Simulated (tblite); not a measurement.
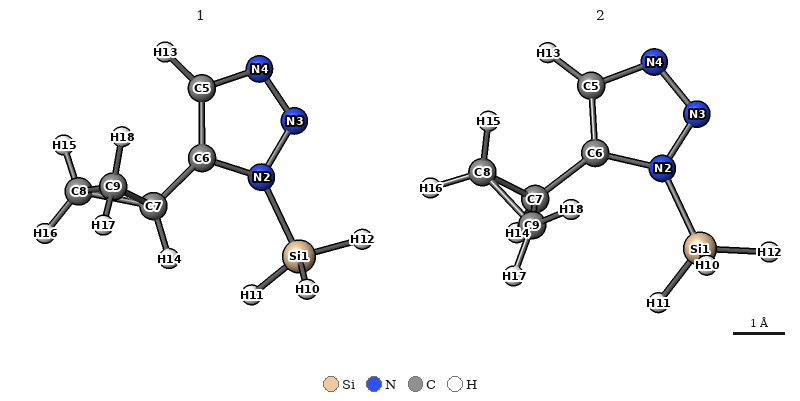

Two geometries of C$_{5}$H$_{9}$N$_{3}$Si, drawn at one scale. One is the start of a relaxation, the other its converged end. Style: ball-and-stick. Shown at a tilt.

Computed with tblite 0.8.0, GFN2-xTB geometry optimisation, gas phase. 

Which geometry has the lower energy?

Structure 1 is the relaxed one. H18 moves most after the best rigid fit: 1.73 Å. By element the largest moves are H 1.73 Å, C 0.91 Å, Si 0.57 Å, N 0.38 Å. Near-neighbour distances that change, for instance: C6–C7 1.551 → 1.461 Å, N3–N4 1.332 → 1.269 Å, Si1–H12 1.503 → 1.451 Å, N4–C5 1.369 → 1.348 Å. Bond angles that change, for instance: N2–Si1–H12 112.1° → 103.4°, H11–Si1–H12 107.4° → 114.5°, Si1–N2–C6 126.4° → 132.9°. Groups turn about C6–C7 by about 75°. Over 152 geometry steps the energy falls by 10.0 kcal/mol.
